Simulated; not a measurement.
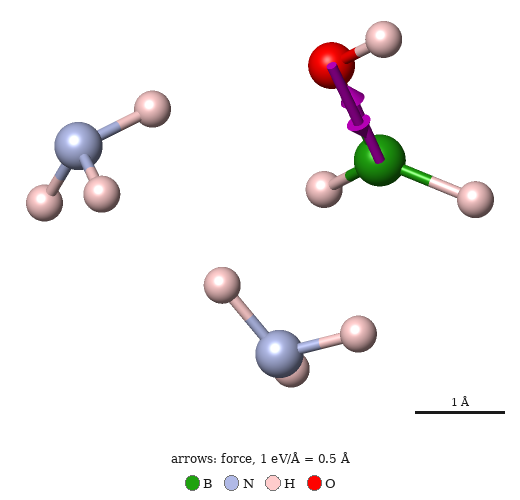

Starting geometry of BN2H9O with the computed forces as purple arrows. The picture is a ball-and-stick view, seen at a tilt.

The run was meant to prepare an end point of a later path (reaction) calculation, from a guessed geometry; whether the relaxed structure still is that end point isn't judged here.

The calculation used RKS B3LYP/def2-SVP.

Input
```yaml
crystal:
  periodic: [false, false, false]
  atoms:
    - { symbol: B, position_ang: [-0.895636, -1.392801, 0.720211] }
    - { symbol: "N", position_ang: [-0.182747, 1.345217, 1.085166] }
    - { symbol: H, position_ang: [-1.942684, -1.034119, 0.247673] }
    - { symbol: H, position_ang: [-0.696694, -1.544913, 1.902945] }
    - { symbol: H, position_ang: [0.741648, -0.056769, -1.563004] }
    - { symbol: O, position_ang: [0.109582, -1.770505, -0.217236] }
    - { symbol: H, position_ang: [0.12107, 1.098452, 0.142344] }
    - { symbol: "N", position_ang: [0.974666, 0.833383, -2.00264] }
    - { symbol: H, position_ang: [0.321703, 0.789419, 1.77082] }
    - { symbol: H, position_ang: [-1.179992, 1.158261, 1.170105] }
    - { symbol: H, position_ang: [0.889483, -2.148051, 0.207708] }
    - { symbol: H, position_ang: [0.120387, 1.384939, -2.068347] }
    - { symbol: H, position_ang: [1.619414, 1.337588, -1.395646] }
basis:
  gaussian: { orbitals: def2-SVP }
hamiltonian:
  xc: b3lyp
relax:
  f_tol: 0.03
  max_steps: 50
```

Launched with:
```bash
dft run input.yaml --threads 2 --pin off --max-ram 3072MiB --backend cpu --events-out ev --progress --plain --runs-dir out
```

### What follows when this structure is relaxed?

It isn't relaxed: the largest force vector, on B1, is 2.29 eV/Å. The final displacements have little in common with the starting forces (cosine between the two patterns 0.17). Over 8 accepted moves (10 points after the start) the energy falls by 2.51 kcal/mol. The largest force component goes from 1.7 to 0.029 eV/Å. The line search rejected the trial steps at points 4, 9 of the run, counted from 0. The atom that moves furthest after the best rigid fit is H4 (0.19 Å). By element the largest moves are H 0.19 Å, N 0.14 Å, B 0.10 Å, O 0.03 Å. Near-neighbour distances that change, for instance: B1–O6 1.425 → 1.355 Å. Bond angles that change, for instance: H3–B1–H4 124.4° → 122.2°, H7–N2–H9 110.1° → 108.0°.

The B3LYP/def2-SVP relaxation behind this (13 atoms in its input) took 27 s of wall time on 2 threads of Arm Neoverse V1, with a peak memory of 0.2 GiB. The host was shared with other jobs. The program was a development build.
